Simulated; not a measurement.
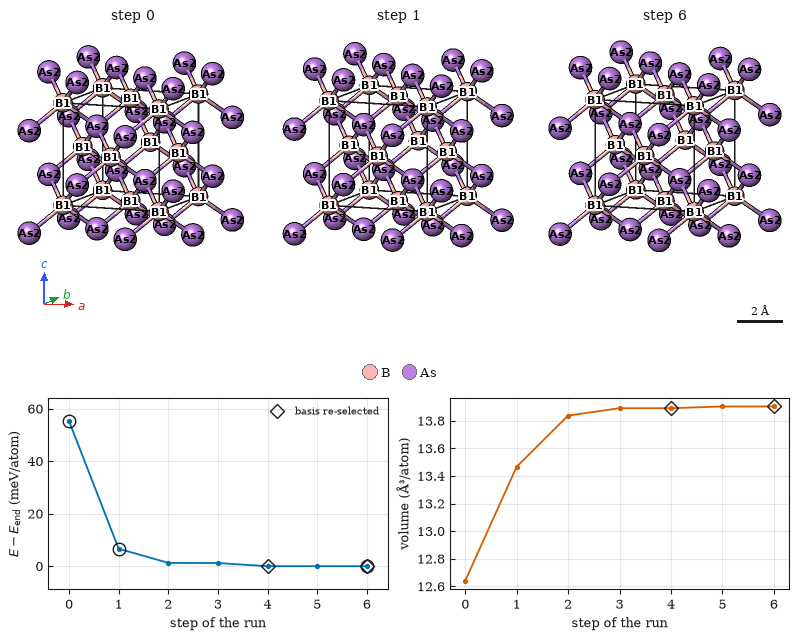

Frames of a relaxation of a crystal of BAs (built on the zincblende type), marked on the history of the run. The picture is a ball-and-stick view of the conventional cell (4 times the calculation's cell), seen slightly off an axis. Lengths and directions refer to the drawn axes.

Level of theory: DFT, PBE, plane waves, PAW.

The input:
```yaml
crystal:
  lattice:
    - [0.0, 2.3294928661, 2.3294928661]
    - [2.3294928661, 0.0, 2.3294928661]
    - [2.3294928661, 2.3294928661, 0.0]
  atoms:
    - { symbol: B, position: [0.0, 0.0, 0.0] }
    - { symbol: As, position: [0.25, 0.25, 0.25] }
kpoints:
  mp_grid: { grid: [8, 8, 8] }
hamiltonian:
  xc: pbe
scf:
  occupations: { method: fermi_dirac, width: 0.02 }
relax:
  f_tol: 0.005
  cell: {}
```

Command:
```bash
dft run input.yaml --threads 2 --pin off --max-ram 2211MiB --backend cpu --events-out ev --progress --plain --runs-dir out
```

Q: What happens along the run?

A: The energy falls by 55.4 meV per atom in 4 accepted moves (6 points after the start). All forces vanish by symmetry, so only the cell relaxes. The pressure goes from 15.22 to 0.00 GPa. At 2 points the geometry stayed and the basis and grid were re-selected for the new cell (energy shift of 1.2 meV per atom at most each time). No atom moves by more than 0.005 Å relative to the cell. The volume changes by +10.0 %, with a = b = c 4.659 → 4.809 Å (+3.2 %). Among the contacts that change: B1–As2 2.017 → 2.082 Å. The space group stays F-43m (No. 216). The run took 6.7 s on 2 threads of Arm Neoverse N1 (shared host), peak memory 0.29 GiB. Energy changes below include the shifts from bases selected anew. From step 0 to 1: volume +6.5 %, energy −48.7 meV per atom. From step 1 to 6: volume +3.2 %, energy −6.7 meV per atom.

```
step  E − E(0), meV/atom  pressure, GPa  volume, Å³/atom                      note
   0                0.00          15.22           12.641                          
   1              -48.68           4.42           13.467                          
   2              -54.08           0.54           13.838                          
   3              -54.14           0.03           13.891                          
   4              -55.33           0.12           13.891  same geometry, new basis
   5              -55.33           0.00           13.904                          
   6              -55.35           0.00           13.904  same geometry, new basis
```
